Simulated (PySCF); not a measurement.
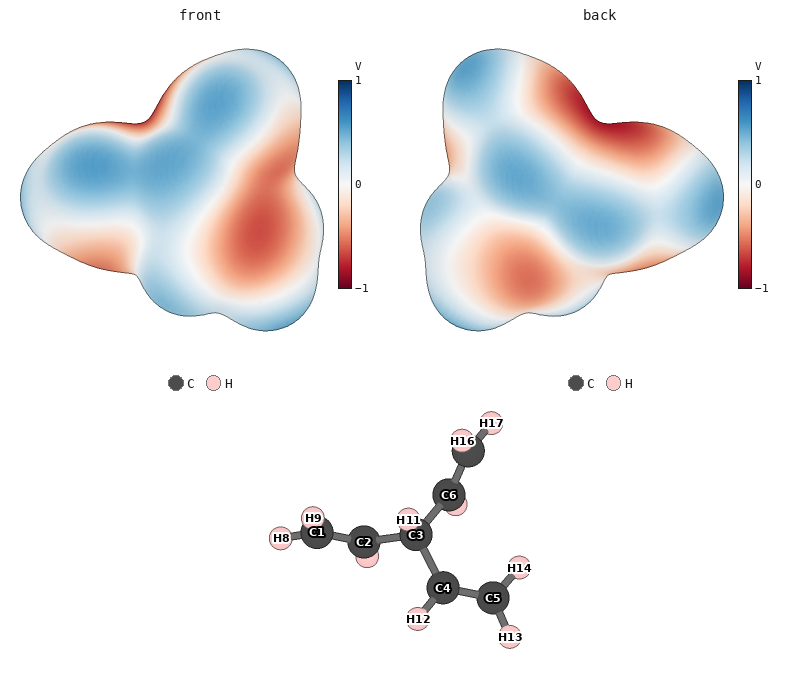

Figure. C7H10 (SMILES C=CC(C=C)C=C). The molecular electrostatic potential painted on the density surface at 0.001 e/bohr³, seen from the front and from behind; red is negative and blue positive. The bare structure is drawn below in the same view.

Geometry: GFN2-xTB.

Computed with PBE0/pcSseg-1, SCF density, gas phase, non-relativistic (PySCF 2.14.0).

```xyz
17

C    -0.9778   -0.1862    2.5457
C    -1.0406   -0.1429    1.2291
C     0.1571   -0.1340    0.3164
C     0.1332   -1.3843   -0.5282
C     0.2927   -1.4289   -1.8369
C     0.1338    1.1196   -0.5083
C     1.1137    2.0016   -0.5494
H    -1.8633   -0.1928    3.1589
H    -0.0361   -0.2150    3.0697
H    -1.9971   -0.1144    0.7236
H     1.0688   -0.1527    0.9259
H    -0.0264   -2.2947    0.0364
H     0.2699   -2.3607   -2.3764
H     0.4611   -0.5411   -2.4232
H    -0.7724    1.2767   -1.0788
H     2.0244    1.8655    0.0111
H     1.0519    2.8963   -1.1458
```

Q: Describe the electrostatic potential map.

A: The most negative region (about −0.8 V) lies over the π face of C1, C2, C6 and C7, the most positive (about +0.5 V) over the H atoms.

Cost: the PBE0/pcSseg-1 NMR shielding run behind this (17 atoms in its input) took 31 s on one thread of Arm Neoverse V1, with a peak memory of 0.76 GiB. The host was shared, so the time is rough.
